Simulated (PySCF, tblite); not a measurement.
**C3H6BBrCl2: geometry, infrared bands and NMR shifts**

Wanted: the infrared bands and NMR shifts of C3H6BBrCl2 (`C[C@@H](Br)CB(Cl)Cl`), by calculation.

Programs: tblite 0.8.0 and PySCF 2.14.0, with density-fitted response routines of our own. Each step states its level of theory. These are calculated values for one molecule in the gas phase, unless marked as measured. Atoms count from 0, in the outputs and in this text.

**1. The starting structure**

13 atoms, charge 0, multiplicity 1; geometry from: force field or distance geometry start.

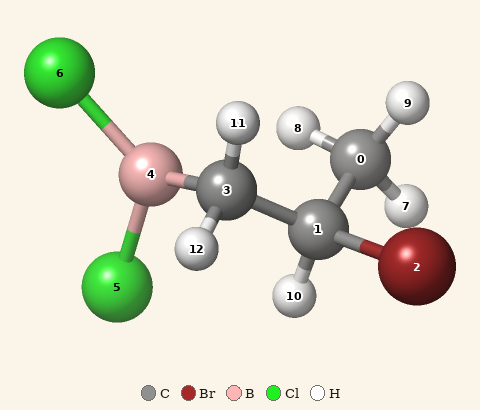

As it starts; carbon grey, bromine red, boron pink, chlorine green, hydrogen white, atoms numbered.

**2. Relaxing the molecule with GFN2-xTB**

The job: settings as JSON, then the geometry in Å.

```
{"job": {"kind": "relax", "xc": "GFN2-xTB", "basis": "xTB"}, "charge": 0, "multiplicity": 1}
C     -1.162600     0.832700    -0.534300
C     -0.765200    -0.345400     0.317000
Br    -2.152200    -1.673000     0.301700
C      0.585900    -0.886500    -0.063100
B      1.613100     0.304800     0.156500
Cl     1.729800     0.932700     1.896400
Cl     3.113100     0.411900    -0.951400
H     -1.918600     1.398200     0.077400
H     -0.258200     1.448900    -0.672300
H     -1.625600     0.511900    -1.494200
H     -0.639500     0.063200     1.362400
H      0.632800    -1.302800    -1.083600
H      0.842900    -1.696300     0.669700
```

Launch:

```sh
> OMP_NUM_THREADS=1 python probes_run.py task.json out
```

One launch serves the whole session: the jobs run in the order shown.

Log:

```text
step      E/eV     max force
  0    -651.39884    2.566
  1    -651.66572    1.984
  2    -651.95324    1.225
  3    -652.00781    0.942
  4    -652.06216    0.490
  5    -652.08542    0.547
  6    -652.11045    0.391
  7    -652.12246    0.370
  8    -652.13090    0.301
  9    -652.13747    0.219
 10    -652.14333    0.195
 11    -652.14742    0.200
 12    -652.15039    0.156
 13    -652.15288    0.154
 14    -652.15572    0.159
 15    -652.15898    0.172
 16    -652.16185    0.160
 17    -652.16386    0.119
 18    -652.16555    0.112
 19    -652.16732    0.097
 20    -652.16927    0.133
 21    -652.17141    0.130
 22    -652.17367    0.131
 23    -652.17601    0.150
 24    -652.17815    0.128
 25    -652.17976    0.128
 26    -652.18105    0.107
 27    -652.18257    0.126
 28    -652.18447    0.150
 29    -652.18647    0.153
 30    -652.18829    0.145
 31    -652.18992    0.105
 32    -652.19156    0.110
 33    -652.19325    0.109
 34    -652.19469    0.117
 35    -652.19569    0.088
 36    -652.19651    0.109
 37    -652.19706    0.123
 38    -652.19794    0.080
 39    -652.19840    0.043
 40    -652.19873    0.040
 41    -652.19892    0.052
 42    -652.19924    0.045
 43    -652.19938    0.026
 44    -652.19945    0.026
 45    -652.19950    0.023
 46    -652.19957    0.024
 47    -652.19964    0.026
 48    -652.19971    0.022
 49    -652.19977    0.021
 50    -652.19984    0.025
 51    -652.19994    0.028
 52    -652.20006    0.038
 53    -652.20019    0.041
 54    -652.20033    0.032
 55    -652.20047    0.027
 56    -652.20061    0.034
 57    -652.20084    0.055
 58    -652.20122    0.082
 59    -652.20177    0.095
 60    -652.20235    0.071
 61    -652.20280    0.041
 62    -652.20306    0.043
 63    -652.20328    0.048
 64    -652.20349    0.045
 65    -652.20361    0.021
 66    -652.20365    0.019
 67    -652.20368    0.016
 68    -652.20370    0.016
 69    -652.20376    0.012
 70    -652.20378    0.014
 71    -652.20381    0.016
 72    -652.20385    0.020
 73    -652.20392    0.020
 74    -652.20401    0.029
 75    -652.20413    0.038
 76    -652.20427    0.038
 77    -652.20441    0.026
 78    -652.20455    0.025
 79    -652.20466    0.032
 80    -652.20473    0.028
 81    -652.20477    0.020
 82    -652.20480    0.016
 83    -652.20483    0.016
 84    -652.20487    0.026
 85    -652.20494    0.036
 86    -652.20507    0.040
 87    -652.20524    0.046
 88    -652.20539    0.051
 89    -652.20553    0.048
 90    -652.20569    0.043
 91    -652.20590    0.038
 92    -652.20612    0.046
 93    -652.20632    0.048
 94    -652.20651    0.032
 95    -652.20662    0.022
 96    -652.20667    0.017
 97    -652.20673    0.015
 98    -652.20676    0.014
 99    -652.20679    0.012
100    -652.20681    0.009
```

Hardware: 1 thread of Arm Neoverse N1, shared host.

Along the way: (not every step is listed)

```
step  energy from step 0 (eV)  largest force (eV/Å)
   0                   0.0000                2.5664
   1                  -0.2669                1.9841
   2                  -0.5544                1.2252
   3                  -0.6090                0.9420
   4                  -0.6633                0.4903
   5                  -0.6866                0.5469
   6                  -0.7116                0.3912
   7                  -0.7236                0.3696
   8                  -0.7321                0.3007
  16                  -0.7630                0.1599
  24                  -0.7793                0.1280
  32                  -0.7927                0.1096
  40                  -0.7999                0.0397
  48                  -0.8009                0.0220
  56                  -0.8018                0.0340
  64                  -0.8047                0.0450
  72                  -0.8050                0.0197
  80                  -0.8059                0.0281
  88                  -0.8066                0.0510
  95                  -0.8078                0.0221
  96                  -0.8078                0.0171
  97                  -0.8079                0.0145
  98                  -0.8079                0.0136
  99                  -0.8080                0.0122
 100                  -0.8080                0.0095
```

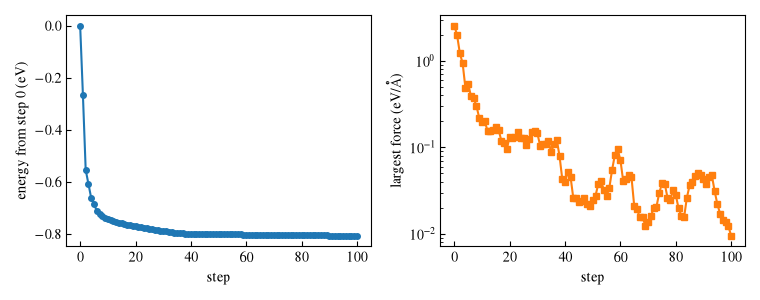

Energy and largest force along the relaxation.

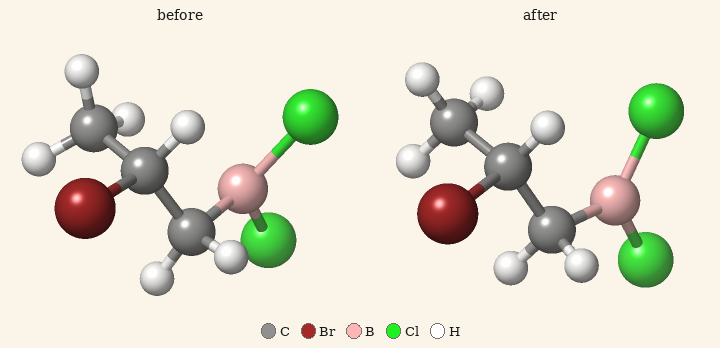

Before and after, at one scale.

Close pairs (by a distance rule), those that changed most:

| bond | before (Å) | after (Å) | change (Å) |
| --- | --- | --- | --- |
| B4–Cl6 | 1.868 | 1.716 | -0.152 |
| B4–Cl5 | 1.853 | 1.719 | -0.134 |
| C1–Br2 | 1.920 | 1.979 | +0.059 |
| C1–H10 | 1.129 | 1.091 | -0.038 |
| C0–H7 | 1.125 | 1.088 | -0.037 |
| C3–H12 | 1.122 | 1.097 | -0.025 |
| C0–H9 | 1.113 | 1.089 | -0.024 |
| C1–C3 | 1.504 | 1.525 | +0.021 |

The final coordinates are the input of the step that follows.

**3. Vibrational analysis with GFN2-xTB**

The job: settings as JSON, then the geometry in Å.

```
{"job": {"kind": "ir", "xc": "GFN2-xTB", "basis": "xTB"}, "charge": 0, "multiplicity": 1}
C     -1.237900     0.873951    -0.436386
C     -0.751603    -0.294806     0.396722
Br    -2.086921    -1.751784     0.289866
C      0.599679    -0.831143    -0.065352
B      1.841800     0.131236     0.205957
Cl     1.801454     1.326460     1.440693
Cl     3.281793    -0.055524    -0.708234
H     -2.218691     1.205537    -0.102060
H     -0.539602     1.703363    -0.339884
H     -1.307780     0.595274    -1.486303
H     -0.720759    -0.031088     1.455312
H      0.535841    -1.095579    -1.124887
H      0.798301    -1.775412     0.456827
```

Log:

```text
mode    cm-1     km/mol
  1      25.9      0.39
  2      63.9      4.83
  3     101.7      4.99
  4     158.7      2.48
  5     227.2      0.17
  6     251.6      0.27
  7     283.2      5.40
  8     294.7      0.59
  9     362.1      4.34
 10     404.9      0.42
 11     518.0      2.46
 12     615.2     10.77
 13     748.9     62.78
 14     808.9     60.81
 15     920.5     10.73
 16     995.1    130.87
 17    1025.8     15.02
 18    1036.3      3.09
 19    1138.8     36.53
 20    1175.2     23.60
 21    1217.8     12.34
 22    1271.4     90.17
 23    1311.0     47.78
 24    1413.3     29.53
 25    1446.6      9.80
 26    1480.5      3.37
 27    1487.7      4.00
 28    2922.9      1.62
 29    2964.1      5.15
 30    2972.1      9.97
 31    3029.9     29.56
 32    3033.2      7.24
 33    3041.8     10.50
```

Which atoms move in the most intense modes:

```csv
cm⁻¹,km/mol,atoms
749,62.8,"B4 55 %, C3 14 %, H12 10 %"
809,60.8,"B4 35 %, C3 21 %, H12 17 %, H11 13 %"
995,130.9,"B4 52 %, C3 20 %, H12 10 %"
1139,36.5,"C1 33 %, H10 21 %, C3 17 %, C0 13 %"
1271,90.2,"H10 25 %, H12 23 %, H11 18 %, C1 15 %"
1311,47.8,"H10 39 %, H11 26 %, C1 16 %, C3 12 %"
1413,29.5,"H8 27 %, H9 26 %, H7 26 %, C0 19 %"
3030,29.6,H8 85 %
```

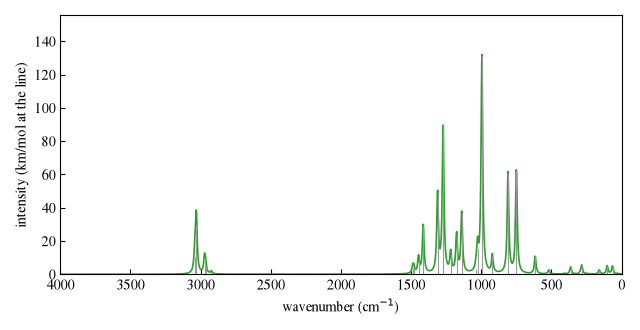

The infrared spectrum from these modes, unscaled. Lines are broadened to a width of 14 cm⁻¹ (Lorentzian).

**4. Nuclear shieldings: PBE0/pcSseg-1**

Settings changed since step 3:

```diff
@@ -1,2 +1,2 @@
-{"job": {"kind": "ir", "xc": "GFN2-xTB", "basis": "xTB"}, "charge": 0, "multiplicity": 1}
+{"job": {"kind": "nmr", "xc": "PBE0", "basis": "pcSseg-1"}, "charge": 0, "multiplicity": 1}
 C     -1.237900     0.873951    -0.436386
```

Method: GIAO PBE0/pcSseg-1 NMR shielding, non-relativistic, gas phase.

Log:

```text
coarse grid: 55520 points
cycle   1  E = -3636.2796575292  dE = -4.811e-01  |g| = 7.555e-01  |ddm| = 3.261e+00
cycle   2  E = -3636.2822777365  dE = -2.620e-03  |g| = 4.911e-01  |ddm| = 6.709e-01
cycle   3  E = -3636.3192320388  dE = -3.695e-02  |g| = 1.427e-01  |ddm| = 4.401e-01
cycle   4  E = -3636.3240472059  dE = -4.815e-03  |g| = 3.886e-02  |ddm| = 1.442e-01
cycle   5  E = -3636.3243548846  dE = -3.077e-04  |g| = 9.337e-03  |ddm| = 4.220e-02
cycle   6  E = -3636.3243785276  dE = -2.364e-05  |g| = 1.758e-03  |ddm| = 1.157e-02
cycle   7  E = -3636.3243791979  dE = -6.703e-07  |g| = 7.413e-04  |ddm| = 2.068e-03
final grid: 113632 points
cycle   8  E = -3636.3243654073  dE =  7.785e-08  |g| = 9.954e-04  |ddm| = 1.964e-03
cycle   9  E = -3636.3243651752  dE =  2.321e-07  |g| = 1.379e-03  |ddm| = 1.948e-03
cycle  10  E = -3636.3243656532  dE = -4.781e-07  |g| = 7.463e-05  |ddm| = 1.160e-03
cycle  11  E = -3636.3243656545  dE = -1.313e-09  |g| = 8.857e-06  |ddm| = 8.077e-05
cycle  12  E = -3636.3243656545  dE = -1.273e-11  |g| = 4.129e-06  |ddm| = 1.291e-05
converged SCF energy = -3636.3243656545

GIAO shielding tensors (ppm)
atom      isotropic    diamagn.    paramagn.     s11        s22        s33       span
  0 C      156.880     247.236     -90.356    137.401    149.841    183.399     45.998
  1 C      126.266     243.705    -117.439     89.875    121.605    167.319     77.444
  2 Br    2039.686    3122.427   -1082.741   1387.019   1755.811   2976.229   1589.211
  3 C      137.911     251.555    -113.644    111.550    129.648    172.534     60.983
  4 B       38.342     189.097    -150.755     -4.836     32.451     87.410     92.246
  5 Cl     676.552    1147.640    -471.089    371.273    713.630    944.753    573.480
  6 Cl     655.937    1146.385    -490.449    362.471    724.429    880.910    518.439
  7 H       29.863      28.894       0.969     24.978     28.075     36.537     11.559
  8 H       30.228      30.068       0.160     24.367     30.377     35.939     11.572
  9 H       30.309      29.630       0.679     27.463     28.398     35.064      7.601
 10 H       27.086      30.177      -3.092     21.042     26.306     33.910     12.868
 11 H       29.368      30.752      -1.384     24.898     29.772     33.435      8.537
 12 H       29.384      29.403      -0.019     23.850     30.933     33.369      9.519
```

It took 52 s on 1 thread of Arm Neoverse N1, shared host; peak memory 0.99 GiB.

Shifts follow as δ = σ(reference) − σ, with reference shieldings (ppm) from runs at the same level and on the same kind of geometry: 1H TMS 31.72, 13C TMS 186.9, 11B BF3·OEt2 100.1, 35Cl HCl 950, 79Br HBr 2622. The references are single molecules in the gas phase. Atoms listed in one row are averaged.

```csv
atoms,environment,σ (ppm),δ (ppm),δ scaled to CDCl3
C1,sp3 CH bonded to Br,126.3,60.7,42.4
C3,sp3 CH2 bonded to B,137.9,49.0,45.9
C0,methyl carbon,156.9,30.0,27.4
H10,hydrogen on an sp3 CH bonded to Br,27.09,4.63,4.47
H11,hydrogen on an sp3 CH2 bonded to B,29.37,2.35,2.32
H12,hydrogen on an sp3 CH2 bonded to B,29.38,2.33,2.30
"H7, H8, H9",hydrogen on a methyl carbon,30.13,1.58,1.60
Br2,bromine bonded to C,2040,582,–
B4,"boron bonded to C, 2 Cl",38.3,61.7,–
"Cl5, Cl6",chlorine bonded to B,666,284,–
```

The scaled column applies a straight-line fit of computed shieldings to shifts measured in CDCl3, with any fitted terms for Cl, Br or S neighbours (root-mean-square error 0.16 ppm for H, 1.9 ppm for C).

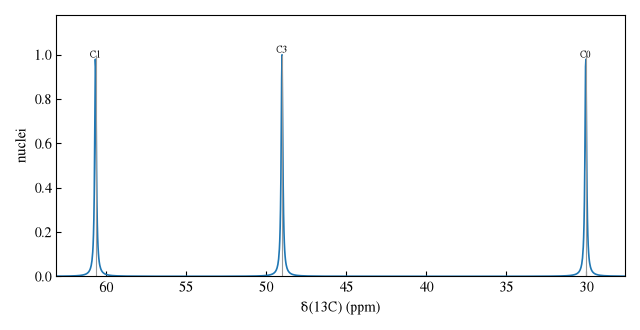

13C lines at the computed shifts, without couplings. Lines are broadened to a width of 0.12 ppm (Lorentzian).

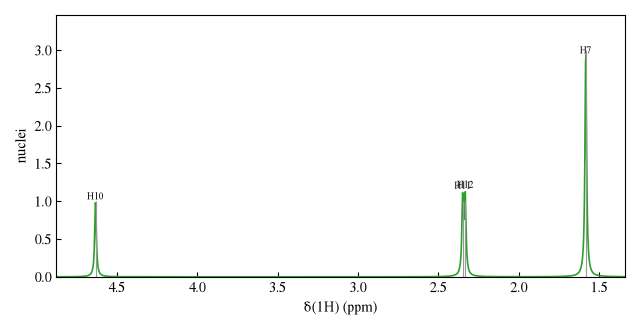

1H lines at the computed shifts, without couplings. Lines are broadened to a width of 0.01 ppm (Lorentzian).

Charges from the same density, by scheme (e):

```csv
atoms,Mulliken,IAO,Hirshfeld,ESP fit
C0,-0.19,-0.42,-0.13,-0.41
C1,-0.32,-0.10,0.00,-0.10
Br2,-0.15,-0.11,-0.06,-0.15
C3,-0.35,-0.42,-0.16,-0.12
B4,0.45,0.14,0.18,0.25
"Cl5, Cl6",-0.16,-0.03,-0.04,-0.11
```

Hirshfeld charges:

C0 -0.13; C1 0.00; Br2 -0.06; C3 -0.16; B4 0.18; Cl5 -0.03; Cl6 -0.05; H7 0.04; H8 0.04; H9 0.04; H10 0.03; H11 0.04; H12 0.05

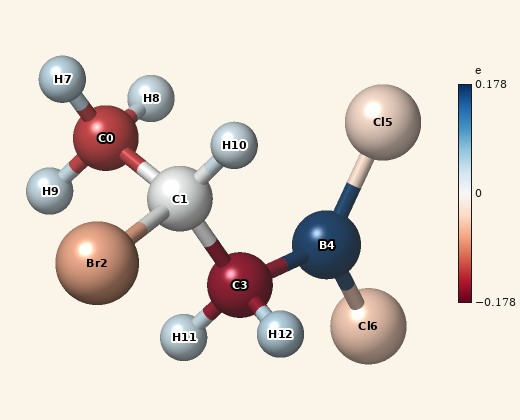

Hirshfeld charges, as colours on the atoms.

Mayer bond orders: C0–C1 1.00, C1–Br2 1.01, C1–C3 0.98, C3–B4 1.00, B4–Cl5 1.18, B4–Cl6 1.20.

**5. Outcome**

| quantity | value |
| --- | --- |
| strongest single infrared mode (GFN2-xTB) | 995 cm⁻¹, 131 km/mol |
| zero-point energy (GFN2-xTB) | 55.4 kcal/mol |
| 13C shifts against TMS (PBE0/pcSseg-1) | 60.7, 49.0, 30.0 ppm |
| 1H shifts against TMS (PBE0/pcSseg-1, means over atoms taken as alike) | 4.63, 2.35, 2.33, 1.58 ppm |
| 79Br shifts against HBr (PBE0/pcSseg-1) | 582 ppm |
| 11B shifts against BF3·OEt2 (PBE0/pcSseg-1) | 61.7 ppm |
| 35Cl shifts against HCl (PBE0/pcSseg-1, means over atoms taken as alike) | 284 ppm |

**Reading.** Over 100 steps the energy fell by 0.808 eV; of the close pairs, B4–Cl6 changed most, 1.868 to 1.716 Å. All 33 modes are real, so the xTB geometry is a minimum. The strongest single mode, at 995 cm⁻¹, moves mainly B4. Unscaled tight-binding wavenumbers are off by several per cent, some by more. Its intensities can rank the bands wrongly. C1 stands next to heavy halogen, whose spin-orbit shielding this run leaves out, so the computed shift lies too far downfield, most of all for carbon beside Br or I. H10 (hydrogen on an sp3 CH bonded to Br) lies farthest downfield among hydrogen, at 4.63 ppm; its carbon carries Br, hence the downfield position. At PBE0/pcSseg-1: The largest span, 1589 ppm, is at Br2, where the paramagnetic term is -1083 ppm. Spin-orbit coupling is left out, which matters for shieldings and couplings at and beside the heavy atoms.
